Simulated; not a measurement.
# KRh2: one candidate structure, part 3 of 4

Where does KRh2 go from the start given, MoSi2 (C11b) type (I4/mmm, No. 139)?

DFT PBE, scalar-relativistic, plane waves, PAW.

### 4 The relaxation

input.yaml reads:

```yaml
crystal:
  lattice:
    - [-1.6731729321, 1.6731729321, 6.0473530324]
    - [1.6731729321, -1.6731729321, 6.0473530324]
    - [1.6731729321, 1.6731729321, -6.0473530324]
  atoms:
    - { symbol: K, position: [0.0, 0.0, 0.0] }
    - { symbol: Rh, position: [0.7162690714, 0.7162690714, 0.0] }
    - { symbol: Rh, position: [0.2837309286, 0.2837309286, 0.0] }
basis:
  ecutwfc: 420
kpoints:
  mp_grid: { grid: [20, 20, 20] }
hamiltonian:
  xc: pbe
scf:
  occupations: { method: gaussian, width: 0.1 }
output:
  forces: true
  stress: true
  eigenvalues: true
  write_density: true
  write_potential: true
  elf: true
  volumetric_format: npy
relax:
  adjacent_minimum: "off"
  f_tol: 0.01
  max_steps: 80
  cell: { stress_tol: 0.05 }
```

Started as:

```console
> dft run input.yaml --threads 1 --pin off --max-ram 2560MiB --backend cpu --events-out ev --progress --plain --runs-dir out
```

The log of the run:

```text
Warning: RAYON_NUM_THREADS=1 ignored (pool sized by the plan → 1); use --threads N
basis.fft_grid_basis auto: the FFT boxes are laid along the combinations [[1, -1, 0], [0, 1, 0], [1, 0, 1]] of the cell's own vectors, 4.732, 6.494 and 3.346 Å long. The dense box has 32×45×24 points. Along the cell's own vectors, as sized, it would have 45×45×45, 2.64 times as many. Of the 16 symmetry operations that the crystal satisfies within crystal.symmetry.tolerance (time reversal apart; of a slab, those that keep its plane) the dense box along the cell's own vectors carries 16, and the one as laid loses 14 of those. basis.fft_grid_basis: typed keeps the cell's own vectors: state it where this run's energies or levels are differenced outside the engine with another run's, or held beside a run that keeps those vectors. Those combinations have planes normal to reciprocal vector 3, as the cell's own vectors have. Each planar average written beside output.write_density, output.write_potential has a row for each plane of the box: 24. The volumetric files lie along those combinations, not along the cell's own vectors: a cube or XSF file states them, and fields.json those of NumPy files.
Engine: dft, aarch64-unknown-linux-gnu
Pseudopotentials: kind: paw
Pseudopotential: K, paw, valence charge 9, recommended cutoff 420 eV (normal), K.paw
Pseudopotential: Rh, paw, valence charge 17, recommended cutoff 420 eV (normal), Rh.paw
Functional definition: PBE
  parameter kappa = 0.804
  parameter beta = 0.06672455060314922
  exchange = pbe_x(kappa = kappa, mu = beta*pi^2/3)
  correlation = pbe_c(beta = beta)
Crystal: 3 atoms, lattice volume = 67.718 Å³
Basis set: ecut = 420 eV, 1369 PW (Γ), FFT grids on a1−a2, a2, a1+a3, exchange–correlation on 64×90×48 points (8 copies of the dense FFT grid, shifted against one another)
Bands: 26, of which v1, the nominal top of the filled ones, is band 22 counted from 1 (21 counted from 0)
Symmetry: 16 space group operations
Space group: I4/mmm (ITA 139), of the structure as read, at distance tolerance 4.1e-5 Å
k-points: 641 of 8000
Non-local potential: K, projectors of the file, l = 0: 3, l = 1: 2, l = 2: 2
Non-local potential: Rh, projectors of the file, l = 0: 3, l = 1: 2, l = 2: 2, l = 3: 1
PAW form: soft (Blöchl's): semilocal exchange-correlation on the pseudo side does not see the compensation charge
PAW one-centre angular grid: K, 110 points (default); XC on 64 Gauss nodes
PAW one-centre angular grid: Rh, 590 points (default); XC on 64 Gauss nodes
Initial density: superposition of atomic densities (neutral atoms: chi_scale 0, normalization atom), corrected by the library's trained network
Initial wavefunctions: pseudopotential atomic-orbital guess
Functional: x = pbe(κ = 0.804, μ = 0.2195149727645171), c = pbe(β = 0.06672455060314922)
SCF iter   1: F=—  HF=-14342.042030 eV  |F-HF|=—  |Δ(HF+E_count)|=         —  Δρ=1.91e-2  dr2=7.09e-2  ethr=1.77e-3  ⟨swp⟩=5.4  Hψ=67845  notcnv=0
preconditioner: auto → LDOS  [metal: Δε(μ)=0.001 eV  Ē_g=7.497 eV  σ=0.100 eV  W_gap=0.01  n_scr=20 (ndim 8)  ℏωp=22.6 eV  f_vac=0.024  D(μ)=3.97/eV (n_scr^D=42)  β→1.0]
SCF iter   2: F=—  HF=-14342.046188 eV  |F-HF|=—  |Δ(HF+E_count)|=   4.16e-3  Δρ=1.67e-2  dr2=7.33e-2  ethr=1.65e-4  ⟨swp⟩=2.1  Hψ=37116  notcnv=0
SCF iter   3: F=—  HF=-14342.027549 eV  |F-HF|=—  |Δ(HF+E_count)|=   1.86e-2  Δρ=1.78e-3  dr2=1.45e-3  ethr=1.65e-4  ⟨swp⟩=2.1  Hψ=25164  notcnv=0
SCF iter   4: F=—  HF=-14342.027160 eV  |F-HF|=—  |Δ(HF+E_count)|=   3.89e-4  Δρ=3.40e-4  dr2=4.71e-5  ethr=3.37e-6  ⟨swp⟩=2.1  Hψ=29830  notcnv=0
SCF iter   5: F=—  HF=-14342.027160 eV  |F-HF|=—  |Δ(HF+E_count)|=   1.52e-7  Δρ=7.13e-5  dr2=2.16e-6  ethr=1.09e-7  ⟨swp⟩=2.2  Hψ=24397  notcnv=0
SCF iter   6: F=—  HF=-14342.027161 eV  |F-HF|=—  |Δ(HF+E_count)|=   8.17e-7  Δρ=2.08e-5  dr2=2.59e-7  ethr=5.02e-9  ⟨swp⟩=2.2  Hψ=24393  notcnv=0
SCF iter   7: F=-14342.027161 eV  HF=-14342.027161 eV  |F-HF|=9.86e-9  |Δ(HF+E_count)|=   1.33e-7  Δρ=5.54e-6  dr2=3.36e-8  ethr=2.33e-10  ⟨swp⟩=8.1  Hψ=102810  notcnv=0
SCF 1 converged in 7 iterations: F = -14342.027161 eV  dr2 = 3.36e-8
relax step   1: F+E_penalty+E_count = -14342.02716117 eV  Δ(F+E_penalty+E_count) = +0.000e0 eV  max|allowed force component| = 1.833e-1 eV/Å  Δτ_max = 0.0000 Å  P = +0.273 GPa  Ω = 67.718 Å³  (7 SCF iters, dr2 threshold 1.00e-7 eV, accepted)
Crystal: 3 atoms, lattice volume = 68.449 Å³
Initial density: handed on by an earlier stage of this run
Initial wavefunctions: those handed on with the density
iter 1 solved again at ethr=2.24e-5 eV; its pass at ethr=3.10e-3 eV (dr2=9.63e-3 eV) is discarded
SCF iter   1: F=—  HF=-14342.035685 eV  |F-HF|=—  |Δ(HF+E_count)|=         —  Δρ=5.13e-3  dr2=9.50e-3  ethr=2.24e-5  ⟨swp⟩=1.7  Hψ=84800  notcnv=0
preconditioner: auto → LDOS  [metal: Δε(μ)=0.002 eV  Ē_g=7.479 eV  σ=0.100 eV  W_gap=0.01  n_scr=20 (ndim 8)  ℏωp=22.4 eV  f_vac=0.028  D(μ)=3.96/eV (n_scr^D=42)  β→1.0]
SCF iter   2: F=—  HF=-14342.035055 eV  |F-HF|=—  |Δ(HF+E_count)|=   6.30e-4  Δρ=4.36e-3  dr2=8.29e-3  ethr=2.21e-5  ⟨swp⟩=2.0  Hψ=30866  notcnv=0
SCF iter   3: F=—  HF=-14342.032329 eV  |F-HF|=—  |Δ(HF+E_count)|=   2.73e-3  Δρ=4.63e-4  dr2=7.90e-5  ethr=1.93e-5  ⟨swp⟩=2.1  Hψ=26109  notcnv=0
SCF iter   4: F=—  HF=-14342.032337 eV  |F-HF|=—  |Δ(HF+E_count)|=   7.21e-6  Δρ=2.48e-4  dr2=2.94e-5  ethr=1.84e-7  ⟨swp⟩=2.0  Hψ=29812  notcnv=0
SCF iter   5: F=—  HF=-14342.032330 eV  |F-HF|=—  |Δ(HF+E_count)|=   7.14e-6  Δρ=3.76e-5  dr2=1.06e-6  ethr=6.84e-8  ⟨swp⟩=2.1  Hψ=23587  notcnv=0
SCF iter   6: F=-14342.032330 eV  HF=-14342.032330 eV  |F-HF|=2.57e-8  |Δ(HF+E_count)|=   6.96e-8  Δρ=9.26e-6  dr2=3.34e-8  ethr=6.98e-10  ⟨swp⟩=8.9  Hψ=110930  notcnv=0
SCF 2 converged in 6 iterations: F = -14342.032330 eV  dr2 = 3.34e-8
relax step   2: F+E_penalty+E_count = -14342.03232960 eV  Δ(F+E_penalty+E_count) = -5.168e-3 eV  max|allowed force component| = 2.831e-2 eV/Å  Δτ_max = 0.0241 Å  P = +0.063 GPa  Ω = 68.449 Å³  energy of the carried Pulay correction = -2.194e-4 eV  (6 SCF iters, dr2 threshold 3.00e-7 eV, accepted)
Crystal: 3 atoms, lattice volume = 68.436 Å³
iter 1 solved again at ethr=2.03e-7 eV; its pass at ethr=3.10e-3 eV (dr2=8.75e-5 eV) is discarded
SCF iter   1: F=—  HF=-14342.032459 eV  |F-HF|=—  |Δ(HF+E_count)|=         —  Δρ=3.56e-4  dr2=6.18e-5  ethr=2.03e-7  ⟨swp⟩=2.0  Hψ=79456  notcnv=0
preconditioner: auto → LDOS  [metal: Δε(μ)=0.001 eV  Ē_g=7.476 eV  σ=0.100 eV  W_gap=0.01  n_scr=20 (ndim 8)  ℏωp=22.4 eV  f_vac=0.031  D(μ)=3.99/eV (n_scr^D=42)  β→1.0]
SCF iter   2: F=—  HF=-14342.032464 eV  |F-HF|=—  |Δ(HF+E_count)|=   5.24e-6  Δρ=3.10e-4  dr2=6.13e-5  ethr=1.44e-7  ⟨swp⟩=2.0  Hψ=29594  notcnv=0
SCF iter   3: F=—  HF=-14342.032447 eV  |F-HF|=—  |Δ(HF+E_count)|=   1.69e-5  Δρ=3.13e-5  dr2=3.55e-7  ethr=1.43e-7  ⟨swp⟩=2.0  Hψ=22960  notcnv=0
SCF iter   4: F=—  HF=-14342.032442 eV  |F-HF|=—  |Δ(HF+E_count)|=   4.76e-6  Δρ=2.29e-5  dr2=2.76e-7  ethr=1.16e-10  ⟨swp⟩=9.0  Hψ=118748  notcnv=0
SCF iter   5: F=-14342.032442 eV  HF=-14342.032442 eV  |F-HF|=1.12e-8  |Δ(HF+E_count)|=   6.41e-8  Δρ=4.99e-6  dr2=1.47e-8  ethr=1.16e-10  ⟨swp⟩=5.9  Hψ=101237  notcnv=0
SCF 3 converged in 5 iterations: F = -14342.032442 eV  dr2 = 1.47e-8
relax step   3: F+E_penalty+E_count = -14342.03244236 eV  Δ(F+E_penalty+E_count) = -1.128e-4 eV  max|allowed force component| = 1.055e-3 eV/Å  Δτ_max = 0.0017 Å  P = -0.029 GPa  Ω = 68.436 Å³  energy of the carried Pulay correction = -2.154e-4 eV  (5 SCF iters, dr2 threshold 5.01e-8 eV, accepted)
Crystal: 3 atoms, lattice volume = 68.392 Å³
iter 1 solved again at ethr=1.87e-8 eV; its pass at ethr=3.10e-3 eV (dr2=8.03e-6 eV) is discarded
SCF iter   1: F=—  HF=-14342.032467 eV  |F-HF|=—  |Δ(HF+E_count)|=         —  Δρ=8.99e-5  dr2=8.06e-6  ethr=1.87e-8  ⟨swp⟩=2.5  Hψ=81471  notcnv=0
preconditioner: auto → LDOS  [metal: Δε(μ)=0.002 eV  Ē_g=7.476 eV  σ=0.100 eV  W_gap=0.01  n_scr=20 (ndim 8)  ℏωp=22.5 eV  f_vac=0.031  D(μ)=3.98/eV (n_scr^D=42)  β→1.0]
SCF iter   2: F=—  HF=-14342.032468 eV  |F-HF|=—  |Δ(HF+E_count)|=   1.18e-6  Δρ=6.63e-5  dr2=2.80e-6  ethr=1.87e-8  ⟨swp⟩=2.3  Hψ=26090  notcnv=0
SCF iter   3: F=—  HF=-14342.032468 eV  |F-HF|=—  |Δ(HF+E_count)|=   4.15e-7  Δρ=1.60e-5  dr2=1.57e-7  ethr=6.52e-9  ⟨swp⟩=2.0  Hψ=28162  notcnv=0
SCF iter   4: F=-14342.032468 eV  HF=-14342.032468 eV  |F-HF|=9.82e-10  |Δ(HF+E_count)|=   2.98e-8  Δρ=3.51e-6  dr2=3.84e-9  ethr=2.38e-11  ⟨swp⟩=5.6  Hψ=98881  notcnv=0
SCF 4 converged in 4 iterations: F = -14342.032468 eV  dr2 = 3.84e-9
relax step   4: F+E_penalty+E_count = -14342.03246755 eV  Δ(F+E_penalty+E_count) = -2.520e-5 eV  max|allowed force component| = 9.167e-4 eV/Å  Δτ_max = 0.0001 Å  P = -0.007 GPa  Ω = 68.392 Å³  energy of the carried Pulay correction = -2.023e-4 eV  (4 SCF iters, dr2 threshold 1.02e-8 eV, accepted)
Initial wavefunctions: pseudopotential atomic-orbital guess (no wavefunctions were taken with the density)
iter 1 solved again at ethr=6.00e-7 eV; its pass at ethr=3.10e-3 eV (dr2=2.58e-4 eV) is discarded
SCF iter   1: F=—  HF=-14342.032477 eV  |F-HF|=—  |Δ(HF+E_count)|=         —  Δρ=1.70e-4  dr2=5.22e-7  ethr=6.00e-7  ⟨swp⟩=3.0  Hψ=107376  notcnv=0
eigensolver tolerance schedule: the retry pair's looser diagonalisation over-reported the residual by 492.96 of it (diagonalisation noise at 0.11 of the residual, at the tolerance the schedule requests for it); recorded, not acted on — ethr = c·dr2/N_el stays at c = 1.0e-1
preconditioner: auto → LDOS  [metal: Δε(μ)=0.002 eV  Ē_g=7.476 eV  σ=0.100 eV  W_gap=0.01  n_scr=20 (ndim 8)  ℏωp=22.5 eV  f_vac=0.031  D(μ)=3.99/eV (n_scr^D=42)  β→1.0]
SCF iter   2: F=—  HF=-14342.032717 eV  |F-HF|=—  |Δ(HF+E_count)|=   2.40e-4  Δρ=1.65e-5  dr2=1.04e-7  ethr=1.21e-9  ⟨swp⟩=2.0  Hψ=30606  notcnv=0
SCF iter   3: F=—  HF=-14342.032717 eV  |F-HF|=—  |Δ(HF+E_count)|=   3.71e-8  Δρ=1.04e-5  dr2=4.96e-8  ethr=2.43e-10  ⟨swp⟩=2.1  Hψ=30182  notcnv=0
SCF iter   4: F=—  HF=-14342.032717 eV  |F-HF|=—  |Δ(HF+E_count)|=   1.57e-8  Δρ=3.97e-6  dr2=6.99e-9  ethr=1.15e-10  ⟨swp⟩=1.9  Hψ=22454  notcnv=0
SCF iter   5: F=—  HF=-14342.032717 eV  |F-HF|=—  |Δ(HF+E_count)|=  2.18e-10  Δρ=9.09e-7  dr2=3.21e-10  ethr=1.63e-11  ⟨swp⟩=2.6  Hψ=26916  notcnv=0
SCF iter   6: F=-14342.032717 eV  HF=-14342.032717 eV  |F-HF|=5.46e-12  |Δ(HF+E_count)|=  1.82e-12  Δρ=1.13e-7  dr2=3.65e-12  ethr=1.00e-12  ⟨swp⟩=4.3  Hψ=83792  notcnv=0
SCF 5 converged in 6 iterations: F = -14342.032717 eV  dr2 = 3.65e-12
relax step   5: F+E_penalty+E_count = -14342.03271674 eV  Δ(F+E_penalty+E_count) = -2.492e-4 eV  max|allowed force component| = 1.070e-3 eV/Å  Δτ_max = 0.0000 Å  P = -0.009 GPa  Ω = 68.392 Å³  stress off target by 2.45e-2 GPa  SCF on the basis re-selected at this cell (its energy is not comparable with the rows above)  (6 SCF iters)
basis re-selected at this cell: Δ(F+E_penalty+E_count) = -2.492e-4 eV, ΔP = -0.002 GPa vs the last step (what re-selecting the basis moved, of the pressure what is left beyond the Pulay correction that the steps carried, after the strain that the cell walked since its last selection, with what the two solves' SCF thresholds leave and, on support functions, any second-order correction that the steps lacked; it is no measure of the basis error at this ecutwfc). This SCF's stress stands 2.45e-2 GPa from its target on what of the cell is left free (relax.cell.stress_tol is 5.00e-2 GPa) and its largest allowed force component is 1.07e-3 eV/Å (relax.f_tol is 1.00e-2 eV/Å): within both
SCF converged after 6 iterations
Free energy (F): -14342.032717 eV
Harris-Foulkes:  -14342.032717 eV  (|F-HF|=5.46e-12)
Internal energy: -14342.012789 eV  (E = F + TS)
E sigma→0 (E₀):  -14342.022753 eV
Entropy (-TS):   -0.019928 eV (-6.643 meV/atom)
Fermi energy:    10.901549 eV
--- Per-component energies (eV) ---
  E_band       = -583.248388
  E_kinetic    = 1400.042731
  E_local      = -6447.294117  (includes V_loc(G=0)·N_el)
  E_nonlocal   = 728.224848
  E_hartree    = 2514.650984
  E_xc         = -576.445208
  E_vxc        = -718.466879  (∫ρ·V_xc dr)
  E_paw        = -7958.122572  (= ΣΔE_a)
  E_vpaw       = -575.058807  (= ΣTr[D̂ρ^β])
  E_aug_tail   = 0.001796  (compensation charges beyond the density's cutoff)
  E_ewald      = -4003.071251
  E_smearing   = -0.019928  (= −TS)
  E_closure    = 0.000000  (closes the sum)
  Σ components = -14342.032717   (vs F -14342.032717, Δ=0.00e0)
--- Forces (eV/Å), atoms counted from 1 ---
  atom   1  K      0.00000000     0.00000000     0.00000000
  atom   2  Rh    -0.00000000    -0.00000000     0.00106982
  atom   3  Rh    -0.00000000    -0.00000000    -0.00106982
  max |Σ_I F_I| component: 1.21e-17 eV/Å
--- Stress (GPa, compression-positive) ---
       -0.001332       0.000000       0.000000
        0.000000      -0.001332      -0.000000
        0.000000       0.000000      -0.024467
  P = ⅓ Tr σ = -0.0090 GPa (-0.090 kbar)
--- Band table (eV; the first three rows and the last of 641) ---
  k-point 0: bands = ["-67.2314", "-67.0484", "-35.4853", "-35.4853", "-34.8812", "-34.8812", "-34.7543", "-34.7522", "-19.8134", "-3.2560", "-3.0337", "-3.0337", "5.5962", "5.8572", "6.9022", "8.5824", "8.8926", "9.2709", "9.2709", "9.9087", "9.9087", "11.1176", "11.9466", "12.6074", "13.1852", "15.5516"]
  k-point 1: bands = ["-67.2291", "-67.0505", "-35.4881", "-35.4716", "-34.9090", "-34.8799", "-34.7519", "-34.7421", "-19.8096", "-3.2509", "-3.0529", "-3.0490", "5.6780", "5.9160", "6.8995", "8.5205", "8.7626", "9.2207", "9.4503", "9.9099", "9.9422", "11.1281", "12.0028", "12.5679", "13.2499", "15.6034"]
  k-point 2: bands = ["-67.2224", "-67.0568", "-35.4960", "-35.4316", "-34.9760", "-34.8761", "-34.7455", "-34.7267", "-19.7986", "-3.2361", "-3.1070", "-3.0931", "5.9140", "6.0907", "6.9002", "8.4663", "8.4709", "9.0884", "9.8380", "9.9128", "9.9610", "11.1410", "12.0294", "12.5850", "13.4375", "15.7585"]
  k-point 640: bands = ["-67.2314", "-67.0483", "-35.4853", "-35.4853", "-34.8812", "-34.8812", "-34.7542", "-34.7521", "-19.8129", "-3.2771", "-3.0329", "-3.0329", "5.8527", "5.8730", "6.9026", "8.6952", "9.2371", "9.2371", "9.3596", "9.6054", "9.9100", "9.9100", "11.1424", "12.6053", "15.5571", "15.5842"]
--- Relaxed structure (4 steps of the walk, 4 accepted, 1 SCFs on fresh bases) ---
  F+E_penalty+E_count = -14342.03271674 eV   max|allowed force component| = 1.070e-3 eV/Å   (the final SCF, on the basis selected at the relaxed cell)
  cell:  # Å, volume = 68.3918 Å³
    - [-1.683872112075924, 1.683872112075924, 6.030118757562527]
    - [1.683872112075924, -1.683872112075924, 6.030118757562527]
    - [1.683872112075924, 1.683872112075924, -6.030118757562527]
  atoms:
    - { symbol: K, position: [-3.006765743123165e-20, -3.006765743123154e-20, 1.1300815415830958e-34] }
    - { symbol: Rh, position: [0.7181109776302291, 0.7181109776302291, -2.9291290258473855e-35] }
    - { symbol: Rh, position: [0.2818890223697706, 0.2818890223697706, -5.521393193801402e-35] }
```

Wall time 6.3 min (1 thread of Arm Neoverse V1, shared host); peak memory 1 GiB.

Relaxation path:

| step | energy from step 1 (eV/cell) | largest force component (eV/Å) | pressure (GPa) | volume (Å³) |
| --- | --- | --- | --- | --- |
| 1 | 0.0000 | 0.1833 | 0.27 | 67.72 |
| 2 | -0.0052 | 0.0283 | 0.06 | 68.45 |
| 3 | -0.0053 | 0.0011 | -0.03 | 68.44 |
| 4 | -0.0053 | 0.0009 | -0.01 | 68.39 |
| 5 | -0.0056 | 0.0011 | -0.01 | 68.39 |

Step 1 is the start. Step 5 repeats the geometry before it on a plane-wave basis chosen anew for that cell, so its energy need not be comparable with the rows above.

Lengths and angles in the start's conventional setting:

|  | before | after | change |
| --- | --- | --- | --- |
| a (Å) | 3.346 | 3.368 | +0.6 % |
| b (Å) | 3.346 | 3.368 | +0.6 % |
| c (Å) | 12.095 | 12.060 | -0.3 % |
| volume (Å³/atom) | 22.57 | 22.80 | +1.0 % |
| shortest distance (Å) | 2.503 | 2.502 | 0.0 % |
| space group (0.01 Å) | I4/mmm | I4/mmm | same |

Forces and stress were held to the start's 16 operations: a distortion of lower symmetry was not tested.

Axes a, b and c in the maps are those of this run's conventional cell (a, b, c = 3.368, 3.368, 12.060 Å).

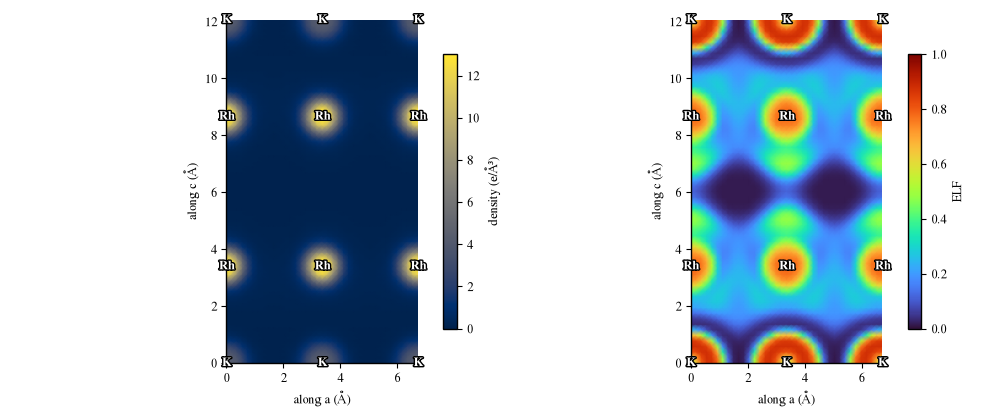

Density (left) and ELF (right) in a lattice plane of the grid's cell (edges 3.37 and 12.06 Å, at 0.000 of the third edge), which holds K and Rh. Only atoms in the plane are labelled; the density scale stops at 13.02 e/Å³. Both are smooth fields of the valence electrons: close to the nuclei they are not physical.

Outside the cores ELF peaks at 0.48 beside Rh, off the lines to its neighbours, 1.7 Å from Rh.

### 5 Changed: mp_grid.grid [10, 10, 10]

input.yaml reads:

```yaml
crystal:
  lattice:
    - [-1.6838721121, 1.6838721121, 6.0301187576]
    - [1.6838721121, -1.6838721121, 6.0301187576]
    - [1.6838721121, 1.6838721121, -6.0301187576]
  atoms:
    - { symbol: K, position: [0.0, 0.0, 0.0] }
    - { symbol: Rh, position: [0.7181109776, 0.7181109776, 0.0] }
    - { symbol: Rh, position: [0.2818890224, 0.2818890224, 0.0] }
basis:
  ecutwfc: 420
kpoints:
  mp_grid: { grid: [10, 10, 10] }
hamiltonian:
  xc: pbe
scf:
  occupations: { method: gaussian, width: 0.1 }
output:
  forces: true
  eigenvalues: true
  stress: true
```

Started as:

```console
> dft run input.yaml --threads 1 --pin off --max-ram 2560MiB --backend cpu --events-out ev --progress --plain --runs-dir out
```

The log of the run, shortened:

```text
Warning: RAYON_NUM_THREADS=1 ignored (pool sized by the plan → 1); use --threads N
[...]
[... 4 set-up lines as earlier in the session ...]
[...]
Crystal: 3 atoms, lattice volume = 68.392 Å³
[...]
Fermi energy:    10.887734 eV
[...]
--- Forces (eV/Å), atoms counted from 1 ---
  atom   1  K     -0.00000000     0.00000000     0.00000000
  atom   2  Rh     0.00000000    -0.00000000     0.06964264
  atom   3  Rh    -0.00000000    -0.00000000    -0.06964264
[...]
--- Stress (GPa, compression-positive) ---
        0.060298      -0.000000       0.000000
       -0.000000       0.060298      -0.000000
       -0.000000       0.000000      -0.222151
  P = ⅓ Tr σ = -0.0339 GPa (-0.339 kbar)
--- Band table (eV; the first three rows and the last of 102) ---
[... band rows left out ...]
[...]
```

It took 8.4 s on 1 thread of Arm Neoverse V1, shared host; peak memory 0.4 GiB.

```tsv
run	ending	energy change	pressure (GPa)	gap (eV)	force (eV/Å)	cycles	time
step 4	converged	0	0.0	0.00	0.00	-	6.3 min
variant	converged	-2.0 meV/atom	0.0	0.00	0.07	7	8.4 s
```

Changing the k-point mesh moves the energy by -2.0 meV/atom, and the largest force goes from 0.00 to 0.07 eV/Å. The energy is not variational in the mesh, so the sign tells nothing.

### 6 Stability test: the unmoved cell on a coarse mesh

input.yaml reads:

```yaml
crystal:
  lattice:
    - [-3.3677442242, 3.3677442242, 0.0]
    - [3.3677442242, 3.3677442242, 0.0]
    - [1.6838721121, -1.6838721121, -6.0301187576]
  atoms:
    - { symbol: K, position: [0.0, 0.0, 0.0] }
    - { symbol: K, position: [0.5, 0.5, 0.0] }
    - { symbol: Rh, position: [0.7818890224, 0.5, 0.5637780447] }
    - { symbol: Rh, position: [0.2818890224, 0.0, 0.5637780447] }
    - { symbol: Rh, position: [0.2181109776, 0.5, 0.4362219553] }
    - { symbol: Rh, position: [0.7181109776, 1.0, 0.4362219553] }
basis:
  ecutwfc: 420
kpoints:
  mp_grid: { grid: [6, 6, 6] }
hamiltonian:
  xc: pbe
scf:
  occupations: { method: gaussian, width: 0.1 }
output:
  forces: true
  stress: true
  eigenvalues: true
```

Started as:

```console
> dft run input.yaml --threads 1 --pin off --max-ram 2560MiB --backend cpu --events-out ev --progress --plain --runs-dir out
```

The log of the run, shortened:

```text
Warning: RAYON_NUM_THREADS=1 ignored (pool sized by the plan → 1); use --threads N
[...]
[... 4 set-up lines as earlier in the session ...]
[...]
Crystal: 6 atoms, lattice volume = 136.784 Å³
[...]
  atom   3  Rh    -0.00000000     0.00000000    -0.14942535
  atom   4  Rh    -0.00000000     0.00000000    -0.14942535
  atom   5  Rh     0.00000000     0.00000000     0.14942535
  atom   6  Rh     0.00000000     0.00000000     0.14942535
[...]
--- Stress (GPa, compression-positive) ---
       -0.269399      -0.001773       0.000000
       -0.001773      -0.269399       0.000000
        0.000000       0.000000       0.438117
  P = ⅓ Tr σ = -0.0336 GPa (-0.336 kbar)
--- Band table (eV; the first three rows and the last of 52) ---
[...]
```

Run time: 19 s. Hardware: 1 thread of Arm Neoverse V1, shared host; peak memory 0.52 GiB.

The cell is 2 times the relaxed one, so that distortions of longer period can show.

(Continued in part 4 of 4.)
